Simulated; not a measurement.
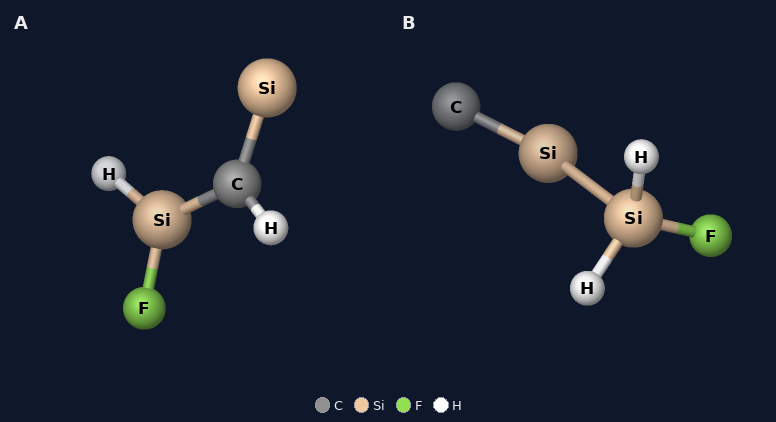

2 stationary structures of one formula. State: charge +1, singlet. Geometries: PBE0-D4/def2-TZVP. Electronic energies: RHF-CCSD(T) (frozen core)/def2-TZVPP, without zero-point energy. No frequency run is at hand to confirm each as a minimum.

Question: Which is lowest in energy, and by how much?

Answer: A is lowest (Cs); B lies 564.3 kJ/mol above it (Cs).

Give E(B) − E(A) in kJ/mol at these levels too: PBE0-D4/def2-TZVP; PBE0-D4/def2-TZVPP; ωB97M-V/def2-TZVPP; r2SCAN-D4/def2-TZVPP; RHF-CCSD(T) (frozen core)/def2-TZVPP; B3LYP-D4/def2-TZVPP; PBE-D4/def2-TZVPP.

| level | E(B) − E(A) (kJ/mol) |
| --- | --- |
| PBE0-D4/def2-TZVP | +604.6 |
| PBE0-D4/def2-TZVPP | +605.6 |
| ωB97M-V/def2-TZVPP | +611.0 |
| r2SCAN-D4/def2-TZVPP | +599.5 |
| RHF-CCSD(T) (frozen core)/def2-TZVPP | +564.3 |
| B3LYP-D4/def2-TZVPP | +592.0 |
| PBE-D4/def2-TZVPP | +587.3 |

Timing: 14 timed runs behind this (inputs of 6 atoms) needed 2.5 s to 2.6 min of wall time each (median 11 s), on 2 threads of Arm Neoverse V2. The hosts were shared with other jobs. The program was a development build.
